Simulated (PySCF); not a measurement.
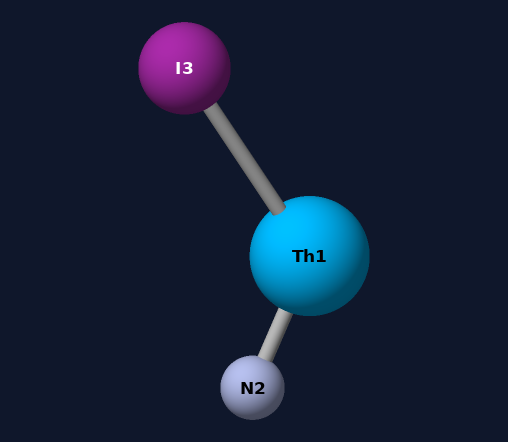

Every bond is drawn as one stick. The species is neutral and a spin singlet. The geometry was computed by an optimisation with B3LYP/RSC97/def2-SVP with core potentials. Level of theory: B3LYP/RSC97/def2-SVP, core potentials on I, Th (PySCF 2.14.0).

List the Mayer bond orders of Th1–N2, Th1–I3.

| bond | Mayer order | length (Å) |
| --- | --- | --- |
| Th1–N2 | 3.17 | 1.810 |
| Th1–I3 | 1.26 | 3.076 |

The search tried a few shapes and spins; others may lie lower.

The PySCF run behind this (3 atoms in its input) took 47 s (wall time) on 4 threads (processor not recorded).
